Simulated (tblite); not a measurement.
**Geometry relaxation, with input and output: C₆H₁₁ClOSi (part 1 of 2)**

The run: geometry relaxation of C₆H₁₁ClOSi. Method and program: GFN2-xTB geometry optimisation, gas phase (tblite 0.8.0).

It belongs to a series of runs on one base structure; here: constitutional isomer.

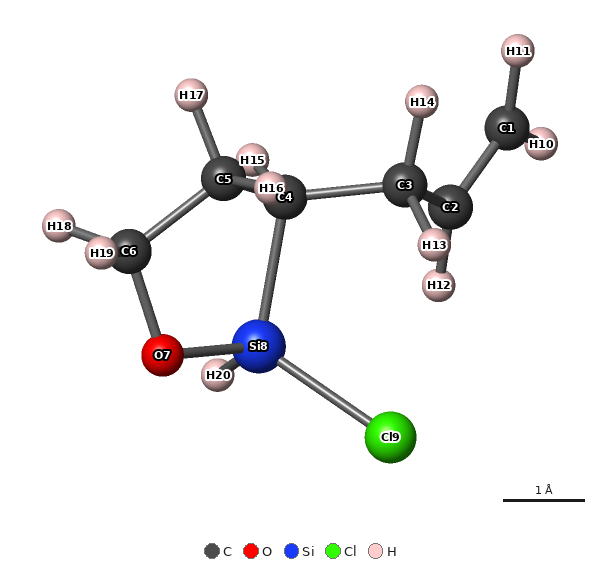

Figure 1. The input geometry (ball-and-stick view, seen at an oblique angle; atoms are numbered from 1 in the order of the input). Bond lengths as drawn: Cl–Si 2.08 Å, C–C 1.35 to 1.51 Å, C–H 1.09 to 1.14 Å, C–O 1.39 Å, C–Si 1.90 Å, H–Si 1.46 Å and O–Si 1.73 Å.

## Results in brief

- outcome: converged
- total energy: −785.4774 eV
- hardware: 1 CPU thread, shared host
- wall time: 1.3 s
- peak memory: 0.18 GiB

## The input
```
{"job": {"kind": "relax", "xc": "GFN2-xTB", "basis": "xTB"}, "charge": 0, "multiplicity": 1}
C      3.215700    -0.393000     0.143600
C      2.012200    -0.102300     0.670900
C      1.050600     0.614000    -0.197800
C     -0.157000    -0.281400    -0.320900
C     -1.257900     0.269700    -1.160800
C     -2.585000    -0.125400    -0.612000
O     -2.609000     0.153500     0.747600
Si    -1.034800    -0.221100     1.359900
Cl    -0.392100     1.393400     2.510400
H      3.933800    -0.922400     0.778500
H      3.456100    -0.110600    -0.887200
H      1.754500    -0.387300     1.709000
H      0.722600     1.597000     0.266200
H      1.472700     0.763400    -1.208500
H      0.091000    -1.325100    -0.492000
H     -1.242900     1.367200    -1.273000
H     -1.192100    -0.171600    -2.183000
H     -2.905700    -1.159300    -0.860000
H     -3.346500     0.544600    -1.060800
H     -0.991500    -1.492500     2.067000
```

The first line tells a small driver script what to run in tblite; the rest is the geometry in Å.

Launch command:
```bash
OMP_NUM_THREADS=1 python <driver script> task.json out
```

## Log
```
step      E/eV     max force
  0    -784.61337    2.914
  1    -784.99297    1.489
  2    -785.14210    1.137
  3    -785.22162    0.878
  4    -785.26781    0.417
  5    -785.29187    0.483
  6    -785.32949    0.348
  7    -785.35171    0.313
  8    -785.37257    0.338
  9    -785.38768    0.313
 10    -785.40177    0.261
 11    -785.41346    0.228
 12    -785.42368    0.252
 13    -785.43236    0.267
 14    -785.43859    0.187
 15    -785.44323    0.160
 16    -785.44742    0.167
 17    -785.45068    0.119
 18    -785.45289    0.109
 19    -785.45455    0.088
 20    -785.45623    0.120
 21    -785.45824    0.126
 22    -785.46036    0.102
 23    -785.46205    0.088
 24    -785.46326    0.090
 25    -785.46441    0.094
 26    -785.46575    0.089
 27    -785.46698    0.079
 28    -785.46780    0.070
 29    -785.46836    0.058
 30    -785.46895    0.067
 31    -785.46968    0.076
 32    -785.47045    0.067
 33    -785.47109    0.049
 34    -785.47163    0.055
 35    -785.47217    0.051
 36    -785.47266    0.044
 37    -785.47298    0.032
 38    -785.47318    0.033
 39    -785.47336    0.032
 40    -785.47355    0.037
 41    -785.47371    0.025
 42    -785.47382    0.023
 43    -785.47391    0.024
 44    -785.47403    0.027
 45    -785.47418    0.030
 46    -785.47431    0.023
 47    -785.47442    0.030
 48    -785.47455    0.033
 49    -785.47472    0.038
 50    -785.47491    0.039
 51    -785.47507    0.025
 52    -785.47519    0.021
 53    -785.47530    0.023
 54    -785.47542    0.030
 55    -785.47553    0.025
 56    -785.47560    0.020
 57    -785.47565    0.017
 58    -785.47571    0.017
 59    -785.47577    0.024
 60    -785.47585    0.021
 61    -785.47593    0.017
 62    -785.47601    0.019
 63    -785.47610    0.017
 64    -785.47619    0.017
 65    -785.47627    0.017
 66    -785.47635    0.019
 67    -785.47647    0.024
 68    -785.47664    0.027
 69    -785.47681    0.029
 70    -785.47694    0.029
 71    -785.47704    0.023
 72    -785.47714    0.021
 73    -785.47722    0.015
 74    -785.47727    0.013
 75    -785.47730    0.011
 76    -785.47734    0.012
 77    -785.47738    0.012
 78    -785.47741    0.011
 79    -785.47743    0.010
```

## Trajectory as extended XYZ (Å, eV, eV/Å), 11 of the 80 frames kept, from step=0 to step=79
```
20
Properties=species:S:1:pos:R:3:forces:R:3 step=0 energy=-784.61337
C     3.2157   -0.3930    0.1436   -0.7590  -0.1530   1.1070
C     2.0122   -0.1023    0.6709    2.0200  -0.0480  -0.5350
C     1.0506    0.6140   -0.1978   -0.2600   0.6210  -0.2330
C    -0.1570   -0.2814   -0.3209   -0.6250   0.2850   1.9860
C    -1.2579    0.2697   -1.1608    0.1960  -0.4420  -2.8740
C    -2.5850   -0.1254   -0.6120   -1.7720   0.6580  -0.6530
O    -2.6090    0.1535    0.7476    1.9930  -0.9530   1.4520
Si   -1.0348   -0.2211    1.3599   -1.7380   0.9880   0.7750
Cl   -0.3921    1.3934    2.5104   -0.5730  -0.8390  -0.3210
H     3.9338   -0.9224    0.7785   -0.0820   0.2480  -0.7010
H     3.4561   -0.1106   -0.8872    0.0890  -0.2750   0.7460
H     1.7545   -0.3873    1.7090    0.1020   0.3400  -0.9130
H     0.7226    1.5970    0.2662    0.5990  -0.9080  -0.7620
H     1.4727    0.7634   -1.2085    0.0330   0.2710   0.5170
H     0.0910   -1.3251   -0.4920    0.1910   0.0970  -0.7090
H    -1.2429    1.3672   -1.2730    0.3160  -0.4260   0.2840
H    -1.1921   -0.1716   -2.1830    0.0290   0.4920   0.2070
H    -2.9057   -1.1593   -0.8600    0.4270   0.2630   0.4090
H    -3.3465    0.5446   -1.0608   -0.0290  -0.3170   0.0650
H    -0.9915   -1.4925    2.0670   -0.1570   0.0990   0.1530
20
Properties=species:S:1:pos:R:3:forces:R:3 step=8 energy=-785.37257
C     3.2717   -0.4145    0.1740   -0.0450   0.0220  -0.0760
C     2.0808   -0.0699    0.6287    0.0980  -0.0570  -0.0630
C     1.0510    0.6123   -0.2175    0.1910  -0.0070  -0.0100
C    -0.2071   -0.2563   -0.2584    0.0860   0.0000   0.0490
C    -1.2716    0.2504   -1.2333   -0.0690   0.1580   0.1580
C    -2.6405   -0.0897   -0.6319    0.0430  -0.0760   0.1120
O    -2.6048    0.0816    0.7766    0.1750   0.0430  -0.0360
Si   -1.1323   -0.2211    1.4105    0.0830   0.0520   0.2040
Cl   -0.5202    1.3254    2.5630   -0.2620  -0.2120  -0.0220
H     4.0142   -0.9487    0.7470   -0.1370   0.1100   0.0250
H     3.5412   -0.1573   -0.8392    0.1370  -0.0670   0.0250
H     1.7588   -0.3190    1.6323    0.0950   0.0430  -0.0250
H     0.8066    1.5912    0.2020    0.0250   0.0040   0.0460
H     1.4582    0.7832   -1.2134   -0.0220  -0.0800  -0.1700
H     0.0899   -1.2639   -0.5478    0.0160  -0.1310   0.0360
H    -1.1701    1.3306   -1.2867   -0.1160   0.2370  -0.0680
H    -1.1588   -0.1490   -2.2419   -0.0830  -0.0690   0.0930
H    -2.8798   -1.1405   -0.8043   -0.0970  -0.0560  -0.2110
H    -3.4423    0.5460   -1.0107    0.0200  -0.0380  -0.0540
H    -1.0500   -1.4802    2.1482   -0.1390   0.1250  -0.0110
20
Properties=species:S:1:pos:R:3:forces:R:3 step=16 energy=-785.44742
C     3.3194   -0.4214    0.1501    0.0130   0.0280  -0.0110
C     2.1254   -0.0599    0.5782    0.0190  -0.0920  -0.0010
C     1.0781    0.6062   -0.2524    0.0840   0.0260   0.0140
C    -0.2012   -0.2342   -0.2436    0.0160  -0.0180   0.0320
C    -1.2782    0.2805   -1.2108   -0.0360   0.0060   0.0300
C    -2.6417   -0.0897   -0.6248   -0.0340  -0.0540   0.0370
O    -2.6012    0.0550    0.7777   -0.0680  -0.0250  -0.0020
Si   -1.1349   -0.2350    1.4273   -0.0590   0.0790   0.1350
Cl   -0.6796    1.2864    2.6572   -0.0170  -0.0200  -0.0080
H     4.0242   -0.9329    0.7837    0.0090   0.0520  -0.0030
H     3.6471   -0.2053   -0.8537    0.0050  -0.0480  -0.0230
H     1.8184   -0.2746    1.5934    0.0170  -0.0060   0.0390
H     0.8700    1.5885    0.1750   -0.0370   0.1100  -0.0200
H     1.4410    0.7477   -1.2712    0.0050  -0.0290  -0.0780
H     0.0740   -1.2495   -0.5372   -0.0280  -0.0790   0.0240
H    -1.2078    1.3650   -1.2950    0.0110   0.0560   0.0520
H    -1.1771   -0.1492   -2.2047    0.0450   0.0120  -0.0890
H    -2.8831   -1.1311   -0.8540    0.0070  -0.0970  -0.0070
H    -3.4540    0.5349   -0.9977    0.0250   0.1050  -0.0310
H    -1.1440   -1.4709    2.1995    0.0240  -0.0060  -0.0900
20
Properties=species:S:1:pos:R:3:forces:R:3 step=24 energy=-785.46326
C     3.3386   -0.4198    0.1395    0.0170   0.0070  -0.0040
C     2.1423   -0.0592    0.5637    0.0210  -0.0380   0.0070
C     1.0850    0.5976   -0.2646    0.0450  -0.0120   0.0050
C    -0.2066   -0.2263   -0.2199    0.0080  -0.0040  -0.0090
C    -1.2779    0.2869   -1.1919   -0.0150   0.0160  -0.0100
C    -2.6463   -0.1023   -0.6292   -0.0110   0.0330   0.0120
O    -2.6297    0.0293    0.7752    0.0150   0.0160   0.0010
Si   -1.1618   -0.2156    1.4402    0.0160  -0.0110   0.0500
Cl   -0.7374    1.2863    2.6970   -0.0210   0.0080  -0.0160
H     4.0487   -0.8999    0.7914    0.0000   0.0010   0.0050
H     3.6742   -0.2460   -0.8698   -0.0520   0.0270  -0.0250
H     1.8513   -0.2639    1.5865   -0.0180   0.0460   0.0170
H     0.8917    1.5991    0.1316   -0.0110   0.0000   0.0190
H     1.4319    0.7115   -1.2943   -0.0030  -0.0630  -0.0300
H     0.0453   -1.2549   -0.4943    0.0020  -0.0200   0.0130
H    -1.2184    1.3750   -1.2536    0.0000   0.0290   0.0540
H    -1.1582   -0.1152   -2.1967    0.0350  -0.0160  -0.0370
H    -2.8895   -1.1435   -0.8704    0.0180   0.0470  -0.0280
H    -3.4353    0.5498   -1.0059   -0.0720  -0.0300  -0.0440
H    -1.1531   -1.4784    2.1623    0.0260  -0.0350   0.0210
20
Properties=species:S:1:pos:R:3:forces:R:3 step=32 energy=-785.47045
C     3.3456   -0.4169    0.1355    0.0050  -0.0070  -0.0140
C     2.1495   -0.0615    0.5641    0.0270  -0.0100   0.0310
C     1.0883    0.5764   -0.2725    0.0410  -0.0020   0.0270
C    -0.2120   -0.2304   -0.2043   -0.0040   0.0190  -0.0590
C    -1.2739    0.3012   -1.1789   -0.0390   0.0110  -0.0190
C    -2.6489   -0.0973   -0.6378    0.0250   0.0000   0.0350
O    -2.6378    0.0288    0.7690   -0.0040  -0.0340   0.0090
Si   -1.1748   -0.2178    1.4504   -0.0080   0.0110  -0.0220
Cl   -0.7808    1.2915    2.7077   -0.0130  -0.0150  -0.0120
H     4.0712   -0.8790    0.7841   -0.0170   0.0230  -0.0140
H     3.6559   -0.2549   -0.8844   -0.0120  -0.0090  -0.0020
H     1.8660   -0.2321    1.5949   -0.0040   0.0010   0.0190
H     0.9091    1.5882    0.1045   -0.0250   0.0050  -0.0230
H     1.4278    0.6557   -1.3092   -0.0150  -0.0180   0.0190
H     0.0272   -1.2642   -0.4724   -0.0220  -0.0080  -0.0230
H    -1.2154    1.3916   -1.2095    0.0110  -0.0090   0.0130
H    -1.1356   -0.0807   -2.1904   -0.0010   0.0180  -0.0060
H    -2.8786   -1.1396   -0.8901    0.0150   0.0450   0.0130
H    -3.4490    0.5440   -1.0190    0.0540  -0.0400   0.0060
H    -1.1388   -1.4924    2.1551   -0.0170   0.0200   0.0230
20
Properties=species:S:1:pos:R:3:forces:R:3 step=40 energy=-785.47355
C     3.3458   -0.4161    0.1331    0.0050  -0.0020   0.0000
C     2.1537   -0.0607    0.5731    0.0140  -0.0030   0.0040
C     1.0909    0.5619   -0.2729    0.0220   0.0000   0.0010
C    -0.2141   -0.2345   -0.2046   -0.0080   0.0080  -0.0290
C    -1.2710    0.3148   -1.1733   -0.0370   0.0040  -0.0030
C    -2.6426   -0.0976   -0.6383   -0.0040  -0.0090   0.0010
O    -2.6409    0.0150    0.7689    0.0030  -0.0010  -0.0160
Si   -1.1769   -0.2211    1.4505   -0.0140   0.0070   0.0050
Cl   -0.8092    1.2920    2.7094    0.0150   0.0120  -0.0030
H     4.0852   -0.8627    0.7761   -0.0100   0.0090  -0.0040
H     3.6375   -0.2652   -0.8944   -0.0030  -0.0160   0.0130
H     1.8795   -0.2149    1.6094   -0.0010   0.0040  -0.0070
H     0.9091    1.5820    0.0804   -0.0030  -0.0050  -0.0020
H     1.4317    0.6184   -1.3102    0.0090   0.0110   0.0010
H     0.0076   -1.2696   -0.4827    0.0110  -0.0070   0.0030
H    -1.2119    1.4056   -1.1839   -0.0040  -0.0090   0.0100
H    -1.1332   -0.0487   -2.1922    0.0070   0.0180   0.0150
H    -2.8604   -1.1396   -0.8970   -0.0020   0.0090  -0.0170
H    -3.4435    0.5384   -1.0225    0.0050  -0.0170   0.0140
H    -1.1423   -1.4869    2.1682   -0.0040  -0.0110   0.0140
```

Hardware: one thread of Arm Neoverse N1. The machine was shared with other jobs.
